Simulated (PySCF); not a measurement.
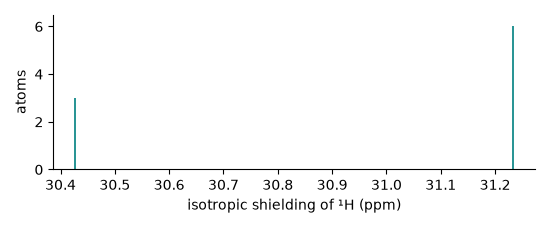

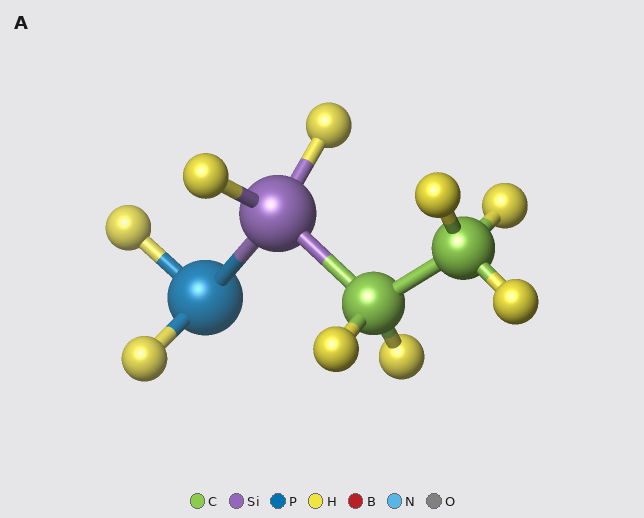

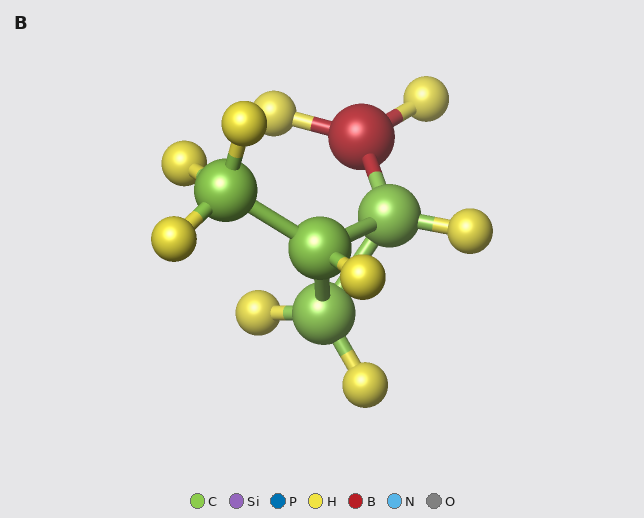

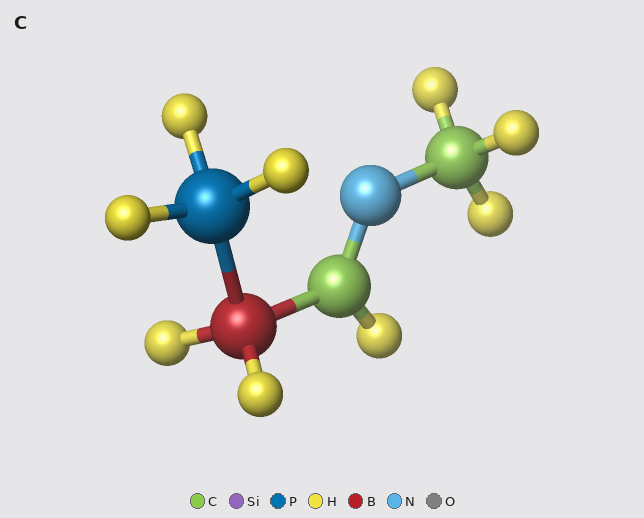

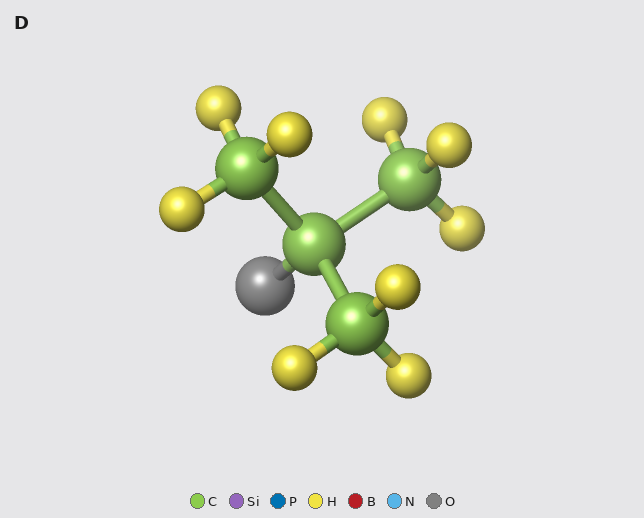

The sticks are computed shieldings of one of the molecules, for one fixed geometry (GFN2-xTB) with near-equal lines merged to their mean. Low shielding means a high chemical shift. Method: GIAO PBE0/pcSseg-1 NMR shielding, non-relativistic, gas phase (PySCF 2.14.0).

**Which molecule gives this pattern?**

D, `CC(C)(C)[O-]`. Its 9 H atoms give lines at 30.43 (3 atoms), 31.23 (6 atoms) ppm.

Time and hardware: 4 timed runs behind this (PBE0/pcSseg-1 NMR shielding; inputs of 13 to 14 atoms) needed 8.6 to 13 s of wall time each, on one thread (processor not recorded).
